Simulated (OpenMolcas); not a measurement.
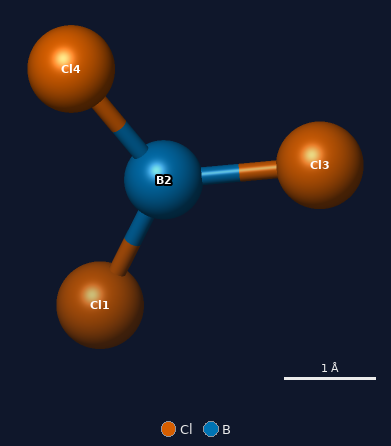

The input geometry (ball-and-stick view, seen at a tilt; atoms are numbered from 1 in the order of the input). Bond lengths as drawn: B–Cl 1.74 Å.

**BCl3: excited-state calculation (part 1 of 3)**

System: BCl3.
Method: CASPT2/ANO-RCC-VDZ, DKH2 (OpenMolcas 26.06).

The geometry comes from this level: PBE0-D4/def2-TZVP.

Output:
```
--- Start Module: gateway ---

                                              &GATEWAY

                       available to each process: 1.9 GB of memory, 1 thread

++    Symmetry information:
      ---------------------

                    Character Table for C1

                             E
                    a        1  x, y, xy, Rz, z, xz, Ry, yz, Rx, I
--

++    Basis set information:
      ----------------------

      Basis set label: CL.ANO-RCC...4S3P.

      Electronic valence basis set:
      ------------------
      Associated Effective Charge  17.000000 au
      Associated Actual Charge     17.000000 au
      Nuclear Model: Point charge

      Shell  nPrim  nBasis  Cartesian Spherical Contaminant
         s      17       4        X
         p      12       3        X

      Basis set label: B.ANO-RCC...3S2P.

      Electronic valence basis set:
      ------------------
      Associated Effective Charge   5.000000 au
      Associated Actual Charge      5.000000 au
      Nuclear Model: Point charge

      Shell  nPrim  nBasis  Cartesian Spherical Contaminant
         s      14       3        X
         p       9       2        X

      Basis set label: CL.ANO-RCC...4S3P.

      Electronic valence basis set:
      ------------------
      Associated Effective Charge  17.000000 au
      Associated Actual Charge     17.000000 au
      Nuclear Model: Point charge

      Shell  nPrim  nBasis  Cartesian Spherical Contaminant
         s      17       4        X
         p      12       3        X
--

++    Molecular structure info:
      -------------------------

                    ************************************************
                    **** Cartesian Coordinates / bohr, angstrom ****
                    ************************************************

     Center  Label                x              y              z                     x              y              z
        1      CL1             -0.487398       0.975930       3.096014             -0.257920       0.516440       1.638340
        2      B2               0.000000       0.000000      -0.000019              0.000000       0.000000      -0.000010
        3      CL3              1.780141      -2.689194      -0.612271              0.942010      -1.423060      -0.324000
        4      CL4             -1.292762       1.713245      -2.483705             -0.684100       0.906610      -1.314320

                    ***************************************
                    *    InterNuclear Distances / bohr    *
                    ***************************************

               1 CL1           2 B2            3 CL3           4 CL4
    1 CL1      0.000000
    2 B2       3.282593        0.000000
    3 CL3      5.685617        3.282608        0.000000
    4 CL4      5.685552        3.282550        5.685636        0.000000

                    *******************************************
                    *    InterNuclear Distances / angstrom    *
                    *******************************************

               1 CL1           2 B2            3 CL3           4 CL4
    1 CL1      0.000000
    2 B2       1.737073        0.000000
    3 CL3      3.008699        1.737081        0.000000
    4 CL4      3.008665        1.737051        3.008709        0.000000
--

            Nuclear Potential Energy            230.17316170 au

--- Stop Module: gateway /rc=_RC_ALL_IS_WELL_ ---

--- Start Module: seward ---

                                              &SEWARD

                       available to each process: 1.9 GB of memory, 1 thread

               SEWARD will generate:
                  Multipole Moment integrals up to order  2
                  Kinetic Energy integrals
                  Nuclear Attraction integrals (point charge)
                  One-Electron Hamiltonian integrals
                  Velocity integrals
                  Relativistic Douglas-Kroll-Hess integrals:
                    - Parametrization         : EXP
                    - DKH order of Hamiltonian: 2
                    - DKH order of Properties : 0
                         - multipole moment operators
                         - electric potential operators
                         - contact operators
                  Orbital angular momentum around ( -0.0000  -0.0000   0.0000 )
                  Velocity quadrupole around ( -0.0000  -0.0000   0.0000 )
                  Atomic mean-field integrals
                  Two-Electron Repulsion integrals

                   Integrals are discarded if absolute value <: 1.00E-14
                   Integral cutoff threshold is set to       <: 1.00E-16

            Nuclear Potential Energy            230.17316170 au

      Basis set specifications :
      Symmetry species         a
      Basis functions           48

--- Stop Module: seward /rc=_RC_ALL_IS_WELL_ ---
--- Module seward spent 1 second ---

--- Start Module: rasscf ---

                                              &RASSCF

                       available to each process: 1.9 GB of memory, 1 thread

      Header of the ONEINT file:
      --------------------------

      OrdInt status: non-squared

      Cartesian coordinates in angstrom:
      -----------------------------------------------------
      No.  Label        X            Y            Z
      -----------------------------------------------------
       1   CL1       -0.25792000   0.51644000   1.63834000
       2   B2         0.00000000   0.00000000  -0.00001000
       3   CL3        0.94201000  -1.42306000  -0.32400000
       4   CL4       -0.68410000   0.90661000  -1.31432000
      -----------------------------------------------------
      Nuclear repulsion energy =  230.17316170

++    Wave function specifications:
      -----------------------------

      Number of closed shell electrons          50
      Number of electrons in active shells       6
      Max number of holes in RAS1 space          0
      Max nr of electrons in RAS3 space          0
      Number of inactive orbitals               25
      Number of active orbitals                  4
      Number of secondary orbitals              19
      Spin quantum number                      0.0
      State symmetry                             1
--

++    Orbital specifications:
      -----------------------

      Symmetry species                           1
                                                 a
      Frozen orbitals                            0
      Inactive orbitals                         25
      Active orbitals                            4
      RAS1 orbitals                              0
      RAS2 orbitals                              4
      RAS3 orbitals                              0
      Secondary orbitals                        19
      Deleted orbitals                           0
      Number of basis functions                 48
--

++    CI expansion specifications:
      ----------------------------

      Number of CSFs                            10
      Number of spin combinations               10
      Number of determinants                    16
      Number of root(s) required                 3
      Root chosen for geometry opt.              3
      CI roots used                              1     2     3
      weights                                0.333 0.333 0.333
      highest root included in the CI            3
      max. size of the explicit Hamiltonian     10
--

++    Optimization specifications:
      ----------------------------

      RASSCF algorithm: Conventional
      Maximum number of macro iterations       200
      Maximum number of SX iterations          100
      Threshold for RASSCF energy            1.000E-08
      Threshold for max MO rotation          1.000E-01
      Threshold for max BLB element          1.000E-04
      Level shift parameter                  5.000E-01
      Make Quasi-Newton update
--

      The MO-coefficients are taken from the file:
      step2.RasOrb
      Title: RASSCF average (pseudo-natural) orbitals

      Total molecular charge    0.00

      ************************************************************************************************************************
      *                                            Wave function control section                                             *
      ************************************************************************************************************************

                                         RASSCF iterations: Energy and convergence statistics
                                         ----------------------------------------------------

          iter iter root      energy       change     param      element    value   shift minimum  type update hh:mm:ss
 Nr of preliminary CI iterations:   1
      Total energies have been shifted. Add                -1000.00 au
        1   1    2    0  -407.30836419    0.00E+00   4.30E-06   29  45 1  3.46E-06   0.31   0.00    SX    NO    0:00:00
        2   1    2    0  -407.30836419   -8.32E-11  -2.61E-06   29  45 1  1.90E-06   0.31   0.00    SX    NO    0:00:00
        3   1    2    0  -407.30836419   -1.86E-11   1.62E-06   29  45 1  1.10E-06   0.31   0.00    SX    NO    0:00:00
        4   1    2    0  -407.30836419   -5.00E-12   9.98E-07   29  45 1  6.38E-07   0.31   0.00    SX    NO    0:00:00
      Convergence after  4 iterations
        5   1    2    0  -407.30836419   -4.32E-12   9.98E-07   29  45 1  3.78E-07   0.31   0.00    SX    NO    0:00:00

      ************************************************************************************************************************
                                                      Wave function printout:
                       occupation of active orbitals, and spin coupling of open shells (u,d: Spin up or down)
      ************************************************************************************************************************

      Note: transformation to natural orbitals
      has been made, which may change the order of the CSFs.

      printout of CI-coefficients larger than  0.05 for root  1
      energy=   -1407.500368
      conf/sym  1111     Coeff  Weight
             1  2220  -0.98381 0.96789
             2  22ud   0.16694 0.02787

      printout of CI-coefficients larger than  0.05 for root  2
      energy=   -1407.212364
      conf/sym  1111     Coeff  Weight
             4  2u2d  -0.96073 0.92300
             5  2ud2  -0.10875 0.01183
             6  u22d   0.22902 0.05245
             9  ud22   0.10975 0.01205

      printout of CI-coefficients larger than  0.05 for root  3
      energy=   -1407.212360
      conf/sym  1111     Coeff  Weight
             4  2u2d   0.22902 0.05245
             6  u22d   0.96073 0.92299
             7  u2d2   0.10876 0.01183
             8  2022  -0.07761 0.00602
            10  0222   0.07761 0.00602

      Natural orbitals and occupation numbers for root  1
      sym 1:   1.998107   1.998107   1.992370   0.011416

      Natural orbitals and occupation numbers for root  2
      sym 1:   1.997338   0.949783   2.000000   1.052879

      Natural orbitals and occupation numbers for root  3
      sym 1:   0.908619   1.990710   2.000000   1.100671

      ************************************************************************************************************************
      *                                                    Final results                                                     *
      ************************************************************************************************************************

++    Final optimization conditions:
      ------------------------------

      Average CI energy                           -1407.30836419
      RASSCF energy for state  3                  -1407.21236031
      Super-CI energy                                -0.00000000
      RASSCF energy change                           -0.00000000
      Max change in MO coefficients               1.185E-06
      Max non-diagonal density matrix element     9.985E-07
      Maximum BLB matrix element                  3.784E-07
      (orbital pair  29,  45 in symmetry   1)
      Norm of electronic gradient            1.596E-01
--

      Final state energy(ies):
      ------------------------

::    RASSCF root number  1 Total energy:  -1407.50036849
::    RASSCF root number  2 Total energy:  -1407.21236377
::    RASSCF root number  3 Total energy:  -1407.21236031

++    Molecular orbitals:
      -------------------

      Pseudonatural active orbitals and approximate occupation numbers

      MOLECULAR ORBITALS FOR SYMMETRY SPECIES 1: a

      INDEX  ENERGY  OCCUPATION COEFFICIENTS ...
          1 -105.2544    2.0000
                23 CL3    1s     ( 0.9916)  36 CL4    1s     (-0.1148)
          2 -105.2544    2.0000
                 1 CL1    1s     (-0.1599)  23 CL3    1s     ( 0.1041)  36 CL4    1s     ( 0.9816)
          3 -105.2544    2.0000
                 1 CL1    1s     ( 0.9854)  36 CL4    1s     ( 0.1524)
          4  -10.6793    2.0000
                24 CL3    2s     (-0.7128)  37 CL4    2s     ( 0.7005)
          5  -10.6793    2.0000
                 2 CL1    2s     (-0.7854)  24 CL3    2s     ( 0.4279)  37 CL4    2s     ( 0.4459)
          6  -10.6793    2.0000
                 2 CL1    2s     ( 0.6180)  24 CL3    2s     ( 0.5547)  37 CL4    2s     ( 0.5562)
          7   -8.0814    2.0000
                27 CL3    2px    ( 0.3677)  30 CL3    2py    (-0.5555)  33 CL3    2pz    (-0.1266)  40 CL4    2px    ( 0.2892)
                43 CL4    2py    (-0.3833)  46 CL4    2pz    ( 0.5558)
          8   -8.0814    2.0000
                 8 CL1    2py    ( 0.1851)  11 CL1    2pz    ( 0.5871)  27 CL3    2px    (-0.3166)  30 CL3    2py    ( 0.4783)
                33 CL3    2pz    ( 0.1088)  40 CL4    2px    ( 0.2052)  43 CL4    2py    (-0.2720)  46 CL4    2pz    ( 0.3942)

          9   -8.0814    2.0000
                 5 CL1    2px    ( 0.1161)   8 CL1    2py    (-0.2326)  11 CL1    2pz    (-0.7378)  27 CL3    2px    (-0.2420)
                30 CL3    2py    ( 0.3655)  40 CL4    2px    ( 0.1711)  43 CL4    2py    (-0.2268)  46 CL4    2pz    ( 0.3288)
```

Cost: the OpenMolcas run behind this (4 atoms in its input) took 3.3 s of wall time on one thread of Intel Xeon 6975P-C (Granite Rapids). The command was `pymolcas step6.input > step6.log`. The host was shared with other jobs.
